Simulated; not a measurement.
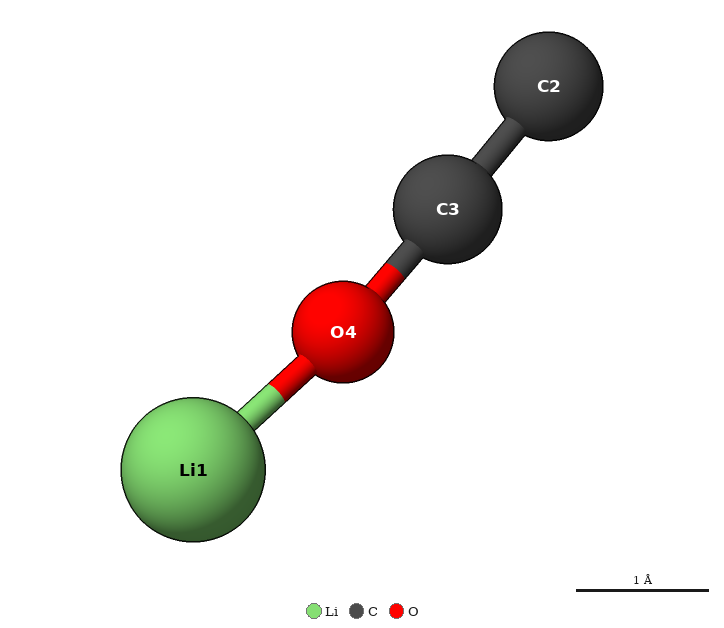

Orthographic view with a scale bar. Charge −1, singlet. Computed geometry: PBE0-D4/def2-TZVPD optimisation. No frequency run is at hand to confirm it as a minimum.

Give an XYZ file in the frame of the picture: x to the right, y up, z towards the viewer, origin at the mean of the atomic positions.

```xyz
4
C2LiO
Li  -1.44  -1.48   0.61
C    1.26   1.43  -0.56
C    0.49   0.49  -0.20
O   -0.30  -0.44   0.16
```

Cost: the PBE0-D4/def2-TZVPD run behind this (4 atoms in its input) took 54 s of wall time on 2 threads of Arm Neoverse V2. The host was shared, so the time is rough. The program was a development build.
